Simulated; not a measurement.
**Geometry relaxation of Eu (part 1 of 2)**

Eu (Fm-3m, 1 atom in the cell), computed with DFT, PBE, PAW with the program's default frozen-core files, scalar-relativistic, spin-polarised.

The structure was built on a prototype by a generator; it need not be a known phase. It belongs to a series of runs on one base structure; here: cell relaxed at zero pressure. Figures and captions count atoms from 1; the log counts them from 0 in places.

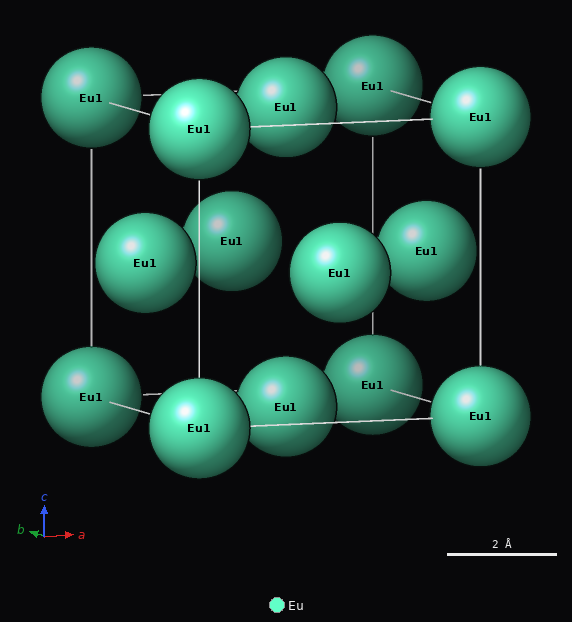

*The input geometry (spheres-only view of the cell 4 times as large as that of the calculation, set on its symmetry axes, seen slightly off an axis; atoms are numbered from 1 in the order of the input). An atom can appear more than once, as a periodic image.*

**Input file**
```yaml
crystal:
  lattice:
    - [0.0, 2.7642129177, 2.7642129177]
    - [2.7642129177, 0.0, 2.7642129177]
    - [2.7642129177, 2.7642129177, 0.0]
  atoms:
    - { symbol: Eu, position: [0.0, 0.0, 0.0], spin: 7.0 }
magnetization:
  spin_polarized: true
kpoints:
  mp_grid: { grid: [12, 12, 12] }
scf:
  occupations: { method: fermi_dirac, width: 0.08 }
hamiltonian:
  xc: pbe
  pseudopotentials: { kind: paw }
output:
  forces: true
  stress: true
  write_density: true
  write_potential: true
  elf: true
  volumetric_format: npy
relax:
  f_tol: 0.005
  max_steps: 40
  cell: {}
```

Launch command:
```bash
dft run input.yaml --threads 2 --pin off --max-ram 7168MiB --backend cpu --events-out ev --progress --plain --runs-dir out
```

**The program's output**
```
Engine: dft, aarch64-unknown-linux-gnu
Pseudopotentials: kind: paw
Pseudopotential: Eu, paw, valence charge 17, recommended cutoff 420 eV (normal), Eu.paw
Functional definition: PBE
  parameter kappa = 0.804
  parameter beta = 0.06672455060314922
  exchange = pbe_x(kappa = kappa, mu = beta*pi^2/3)
  correlation = pbe_c(beta = beta)
Crystal: 1 atoms, lattice volume = 42.242 Å³
Basis set: ecut = 420 eV, 869 PW (Γ), exchange–correlation on 54×54×54 points (8 copies of the dense FFT grid, shifted against one another)
Bands: 16, of which v1, the nominal top of the filled ones, is band 9 counted from 1 (8 counted from 0)
Symmetry: 48 space group operations
Space group: Fm-3m (ITA 225), of the structure as read, at distance tolerance 3.5e-5 Å
Magnetic group: BNS 225.116 (UNI 1618), of the structure as read, at distance tolerance 3.5e-5 Å
k-points: 72 of 1728
Non-local potential: Eu, projectors of the file, l = 0: 3, l = 1: 2, l = 2: 2, l = 3: 3
PAW form: soft (Blöchl's): semilocal exchange-correlation on the pseudo side does not see the compensation charge
PAW one-centre angular grid: Eu, 590 points (default); XC on 64 Gauss nodes
Initial density: superposition of atomic densities (chi_scale 0.1, normalization cell)
Starting moments: Σ|m| = 7 μB on 1 of 1 site
Initial wavefunctions: pseudopotential atomic-orbital guess
Functional: x = pbe(κ = 0.804, μ = 0.2195149727645171), c = pbe(β = 0.06672455060314922)
iter 1 solved again at ethr=1.48e-3 eV; its pass at ethr=3.10e-3 eV (dr2=2.52e-1 eV) is discarded
SCF iter   1: F=—  HF=-8765.615627 eV  |F-HF|=—  |Δ(HF+E_count)|=         —  Δρ=4.41e-2 (↑4.41e-2 ↓1.93e-2)  dr2=2.55e-1  dr2_m=3.72e-1  M=7.227 μB ∫|m|=7.227 μB  β_m=0.30  ethr=1.48e-3  ⟨swp⟩=1.0  Hψ=13647  notcnv=0
Mixer restart at iter 1: flushing history
preconditioner: auto → Kerker (q_TF=auto, 2.344 Å⁻¹)  [metal: Δε(μ)=0.006 eV  Ē_g=11.680 eV  σ=0.080 eV  W_gap=0.02  n_scr=14 (ndim 8)  ℏωp=22.1 eV  f_vac=0.000  D(μ)=4.11/eV (n_scr^D=58)]
spin=Collinear: Kerker preconditioning applied to the charge; magnetization (m = ρ↑ − ρ↓) channel mixes plain (no charge-response kernel on spin).
SCF iter   2: F=—  HF=-8765.890001 eV  |F-HF|=—  |Δ(HF+E_count)|=   2.74e-1  Δρ=2.76e-2 (↑2.76e-2 ↓1.36e-2)  dr2=8.22e-2  dr2_m=1.58e-1  M=7.239 μB ∫|m|=7.239 μB  β_m=0.47  ethr=1.48e-3  ⟨swp⟩=3.0  Hψ=4603  notcnv=0
SCF iter   3: F=—  HF=-8766.252124 eV  |F-HF|=—  |Δ(HF+E_count)|=   3.62e-1  Δρ=1.54e-2 (↑1.54e-2 ↓4.31e-3)  dr2=5.51e-2  dr2_m=3.45e-2  M=7.314 μB ∫|m|=7.314 μB  β_m=0.70  ethr=4.83e-4  ⟨swp⟩=2.7  Hψ=5475  notcnv=0
SCF iter   4: F=—  HF=-8766.475987 eV  |F-HF|=—  |Δ(HF+E_count)|=   2.24e-1  Δρ=5.73e-3 (↑5.73e-3 ↓2.75e-3)  dr2=3.16e-2  dr2_m=2.00e-3  M=7.437 μB ∫|m|=7.437 μB  β_m=0.85  ethr=3.24e-4  ⟨swp⟩=2.9  Hψ=5398  notcnv=0
SCF iter   5: F=—  HF=-8766.510698 eV  |F-HF|=—  |Δ(HF+E_count)|=   3.47e-2  Δρ=9.49e-4 (↑9.49e-4 ↓9.05e-4)  dr2=1.61e-3  dr2_m=4.99e-5  M=7.498 μB ∫|m|=7.498 μB  β_m=0.93  ethr=1.86e-4  ⟨swp⟩=2.9  Hψ=5755  notcnv=0
SCF iter   6: F=—  HF=-8766.511395 eV  |F-HF|=—  |Δ(HF+E_count)|=   6.97e-4  Δρ=7.35e-4 (↑7.35e-4 ↓3.10e-4)  dr2=4.25e-4  dr2_m=6.16e-5  M=7.487 μB ∫|m|=7.487 μB  β_m=0.96  ethr=9.49e-6  ⟨swp⟩=2.0  Hψ=4522  notcnv=0  defer=2
SCF iter   7: F=—  HF=-8766.511520 eV  |F-HF|=—  |Δ(HF+E_count)|=   1.25e-4  Δρ=7.20e-5 (↑6.02e-5 ↓7.20e-5)  dr2=2.47e-6  dr2_m=1.16e-6  M=7.492 μB ∫|m|=7.492 μB  β_m=0.98  ethr=2.50e-6  ⟨swp⟩=2.0  Hψ=4184  notcnv=0  defer=2
SCF iter   8: F=—  HF=-8766.508559 eV  |F-HF|=—  |Δ(HF+E_count)|=   2.96e-3  Δρ=3.04e-5 (↑3.04e-5 ↓2.63e-5)  dr2=3.97e-7  dr2_m=2.32e-7  M=7.496 μB ∫|m|=7.496 μB  β_m=0.99  ethr=1.45e-8  ⟨swp⟩=2.0  Hψ=3612  notcnv=0  defer=2
SCF iter   9: F=—  HF=-8766.508561 eV  |F-HF|=—  |Δ(HF+E_count)|=   1.92e-6  Δρ=2.10e-5 (↑2.10e-5 ↓8.11e-6)  dr2=1.74e-7  dr2_m=5.39e-8  M=7.497 μB ∫|m|=7.497 μB  β_m=1.00  ethr=2.33e-9  ⟨swp⟩=2.0  Hψ=3612  notcnv=0  defer=2
SCF iter  10: F=—  HF=-8766.508562 eV  |F-HF|=—  |Δ(HF+E_count)|=   4.03e-7  Δρ=4.01e-6 (↑4.01e-6 ↓3.58e-6)  dr2=1.26e-8  dr2_m=3.58e-9  M=7.498 μB ∫|m|=7.498 μB  β_m=1.00  ethr=1.02e-9  ⟨swp⟩=2.0  Hψ=3568  notcnv=0  defer=2
SCF iter  11: F=-8766.508562 eV  HF=-8766.508562 eV  |F-HF|=2.74e-8  |Δ(HF+E_count)|=   2.69e-8  Δρ=8.55e-6 (↑8.55e-6 ↓1.51e-6)  dr2=2.98e-8  dr2_m=7.10e-9  M=7.498 μB ∫|m|=7.498 μB  ethr=7.42e-11  ⟨swp⟩=6.0  Hψ=11346  notcnv=0
SCF 1 converged in 11 iterations: F = -8766.508562 eV  dr2 = 2.98e-8
  greatest PAW one-centre occupation: 1.001 electrons in one spin orbital (limit 2), on the Eu atom at site 0 (counted from 0), in its partial waves of l = 0
relax step   1: F+E_penalty+E_count = -8766.50856181 eV  Δ(F+E_penalty+E_count) = +0.000e0 eV  max|allowed force component| = 0.000e0 eV/Å  Δτ_max = 0.0000 Å  P = -0.256 GPa  Ω = 42.242 Å³  (11 SCF iters, dr2 threshold 1.00e-7 eV, accepted)
Crystal: 1 atoms, lattice volume = 41.967 Å³
Initial density: handed on by an earlier stage of this run
Starting moments: Σ|m| = 7 μB on 1 of 1 site; this step starts from the density that it was given
Initial wavefunctions: those handed on with the density
iter 1 solved again at ethr=5.53e-8 eV; its pass at ethr=3.10e-3 eV (dr2=9.40e-6 eV) is discarded
SCF iter   1: F=—  HF=-8766.508784 eV  |F-HF|=—  |Δ(HF+E_count)|=         —  Δρ=1.16e-3 (↑1.16e-3 ↓1.03e-3)  dr2=1.54e-5  dr2_m=4.59e-4  M=7.501 μB ∫|m|=7.501 μB  β_m=0.65  ethr=5.53e-8  ⟨swp⟩=3.4  Hψ=15114  notcnv=0
preconditioner: auto → Kerker (q_TF=auto, 2.347 Å⁻¹)  [metal: Δε(μ)=0.042 eV  Ē_g=11.448 eV  σ=0.080 eV  W_gap=0.13  n_scr=14 (ndim 8)  ℏωp=22.2 eV  f_vac=0.000  D(μ)=1.71/eV (n_scr^D=14)]
spin=Collinear: Kerker preconditioning applied to the charge; magnetization (m = ρ↑ − ρ↓) channel mixes plain (no charge-response kernel on spin).
SCF iter   2: F=—  HF=-8766.508982 eV  |F-HF|=—  |Δ(HF+E_count)|=   1.98e-4  Δρ=4.38e-4 (↑4.25e-4 ↓4.38e-4)  dr2=1.86e-6  dr2_m=7.11e-5  M=7.501 μB ∫|m|=7.501 μB  β_m=0.65  ethr=5.53e-8  ⟨swp⟩=2.0  Hψ=3413  notcnv=0
SCF iter   3: F=—  HF=-8766.509036 eV  |F-HF|=—  |Δ(HF+E_count)|=   5.43e-5  Δρ=3.79e-5 (↑3.09e-5 ↓3.79e-5)  dr2=3.86e-7  dr2_m=3.36e-7  M=7.500 μB ∫|m|=7.500 μB  β_m=0.72  ethr=1.09e-8  ⟨swp⟩=2.1  Hψ=3641  notcnv=0
SCF iter   4: F=—  HF=-8766.509038 eV  |F-HF|=—  |Δ(HF+E_count)|=   2.31e-6  Δρ=6.31e-5 (↑6.31e-5 ↓1.78e-5)  dr2=1.94e-6  dr2_m=3.20e-7  M=7.499 μB ∫|m|=7.499 μB  β_m=0.72  ethr=2.27e-9  ⟨swp⟩=2.0  Hψ=3550  notcnv=0
SCF iter   5: F=—  HF=-8766.509041 eV  |F-HF|=—  |Δ(HF+E_count)|=   3.04e-6  Δρ=2.23e-5 (↑2.23e-5 ↓1.03e-5)  dr2=5.27e-7  dr2_m=2.00e-8  M=7.499 μB ∫|m|=7.499 μB  β_m=0.86  ethr=2.27e-9  ⟨swp⟩=2.0  Hψ=3605  notcnv=0
SCF iter   6: F=—  HF=-8766.509042 eV  |F-HF|=—  |Δ(HF+E_count)|=   6.79e-7  Δρ=8.27e-6 (↑8.27e-6 ↓3.66e-6)  dr2=7.82e-8  dr2_m=4.80e-9  M=7.499 μB ∫|m|=7.499 μB  β_m=0.93  ethr=2.27e-9  ⟨swp⟩=2.0  Hψ=3548  notcnv=0
SCF iter   7: F=-8766.509042 eV  HF=-8766.509042 eV  |F-HF|=7.97e-9  |Δ(HF+E_count)|=   4.03e-8  Δρ=5.12e-6 (↑5.12e-6 ↓7.34e-7)  dr2=8.00e-9  dr2_m=2.54e-9  M=7.499 μB ∫|m|=7.499 μB  ethr=4.60e-10  ⟨swp⟩=6.5  Hψ=12751  notcnv=0
SCF 2 converged in 7 iterations: F = -8766.509042 eV  dr2 = 8.00e-9
relax step   2: F+E_penalty+E_count = -8766.50904220 eV  Δ(F+E_penalty+E_count) = -4.804e-4 eV  max|allowed force component| = 0.000e0 eV/Å  Δτ_max = 0.0000 Å  P = -0.165 GPa  Ω = 41.967 Å³  energy of the carried Pulay correction = +1.185e-4 eV  (7 SCF iters, dr2 threshold 1.00e-7 eV, accepted)
Crystal: 1 atoms, lattice volume = 41.480 Å³
iter 1 solved again at ethr=2.92e-7 eV; its pass at ethr=3.10e-3 eV (dr2=4.97e-5 eV) is discarded
SCF iter   1: F=—  HF=-8766.508673 eV  |F-HF|=—  |Δ(HF+E_count)|=         —  Δρ=2.06e-3 (↑2.06e-3 ↓1.85e-3)  dr2=4.20e-5  dr2_m=1.46e-3  M=7.504 μB ∫|m|=7.504 μB  β_m=0.65  ethr=2.92e-7  ⟨swp⟩=2.5  Hψ=14507  notcnv=0
preconditioner: auto → Kerker (q_TF=auto, 2.351 Å⁻¹)  [metal: Δε(μ)=0.053 eV  Ē_g=11.457 eV  σ=0.080 eV  W_gap=0.16  n_scr=14 (ndim 8)  ℏωp=22.3 eV  f_vac=0.000  D(μ)=1.68/eV (n_scr^D=14)]
spin=Collinear: Kerker preconditioning applied to the charge; magnetization (m = ρ↑ − ρ↓) channel mixes plain (no charge-response kernel on spin).
SCF iter   2: F=—  HF=-8766.509310 eV  |F-HF|=—  |Δ(HF+E_count)|=   6.37e-4  Δρ=7.88e-4 (↑7.72e-4 ↓7.88e-4)  dr2=5.35e-6  dr2_m=2.30e-4  M=7.503 μB ∫|m|=7.503 μB  β_m=0.65  ethr=2.47e-7  ⟨swp⟩=2.0  Hψ=3291  notcnv=0
SCF iter   3: F=—  HF=-8766.509483 eV  |F-HF|=—  |Δ(HF+E_count)|=   1.73e-4  Δρ=6.65e-5 (↑6.65e-5 ↓6.43e-5)  dr2=2.21e-6  dr2_m=9.62e-7  M=7.501 μB ∫|m|=7.501 μB  β_m=0.81  ethr=3.15e-8  ⟨swp⟩=2.1  Hψ=3667  notcnv=0
SCF iter   4: F=—  HF=-8766.509493 eV  |F-HF|=—  |Δ(HF+E_count)|=   1.04e-5  Δρ=1.10e-4 (↑1.10e-4 ↓2.71e-5)  dr2=6.14e-6  dr2_m=9.31e-7  M=7.500 μB ∫|m|=7.500 μB  β_m=0.81  ethr=1.30e-8  ⟨swp⟩=2.4  Hψ=3077  notcnv=0
SCF iter   5: F=—  HF=-8766.509501 eV  |F-HF|=—  |Δ(HF+E_count)|=   7.46e-6  Δρ=3.17e-5 (↑3.17e-5 ↓1.67e-5)  dr2=1.22e-6  dr2_m=3.84e-8  M=7.499 μB ∫|m|=7.499 μB  β_m=0.90  ethr=1.30e-8  ⟨swp⟩=2.0  Hψ=3562  notcnv=0
SCF iter   6: F=—  HF=-8766.509502 eV  |F-HF|=—  |Δ(HF+E_count)|=   1.47e-6  Δρ=1.15e-5 (↑1.15e-5 ↓6.48e-6)  dr2=1.84e-7  dr2_m=8.66e-9  M=7.499 μB ∫|m|=7.499 μB  β_m=0.95  ethr=7.18e-9  ⟨swp⟩=2.0  Hψ=3546  notcnv=0
SCF iter   7: F=—  HF=-8766.509502 eV  |F-HF|=—  |Δ(HF+E_count)|=   3.31e-8  Δρ=2.79e-6 (↑2.79e-6 ↓1.21e-6)  dr2=2.72e-9  dr2_m=8.95e-10  M=7.499 μB ∫|m|=7.499 μB  β_m=0.98  ethr=1.08e-9  ⟨swp⟩=2.0  Hψ=3541  notcnv=0
SCF iter   8: F=-8766.509502 eV  HF=-8766.509502 eV  |F-HF|=5.00e-8  |Δ(HF+E_count)|=   1.29e-8  Δρ=1.19e-5 (↑1.19e-5 ↓4.21e-7)  dr2=4.95e-8  dr2_m=1.36e-8  M=7.499 μB ∫|m|=7.499 μB  ethr=1.60e-11  ⟨swp⟩=5.5  Hψ=11119  notcnv=0
SCF 3 converged in 8 iterations: F = -8766.509502 eV  dr2 = 4.95e-8
relax step   3: F+E_penalty+E_count = -8766.50950202 eV  Δ(F+E_penalty+E_count) = -4.598e-4 eV  max|allowed force component| = 0.000e0 eV/Å  Δτ_max = 0.0000 Å  P = +0.006 GPa  Ω = 41.480 Å³  energy of the carried Pulay correction = +3.321e-4 eV  (8 SCF iters, dr2 threshold 6.79e-8 eV, accepted)
Initial wavefunctions: pseudopotential atomic-orbital guess (no wavefunctions were taken with the density)
iter 1 solved again at ethr=3.01e-8 eV; its pass at ethr=3.10e-3 eV (dr2=5.11e-6 eV) is discarded
```

Time and hardware: the run behind this took 14 s (wall time) on 2 threads of Arm Neoverse V1, with a peak memory of 0.38 GiB. The host was shared, so the time is rough. The program was a development build.
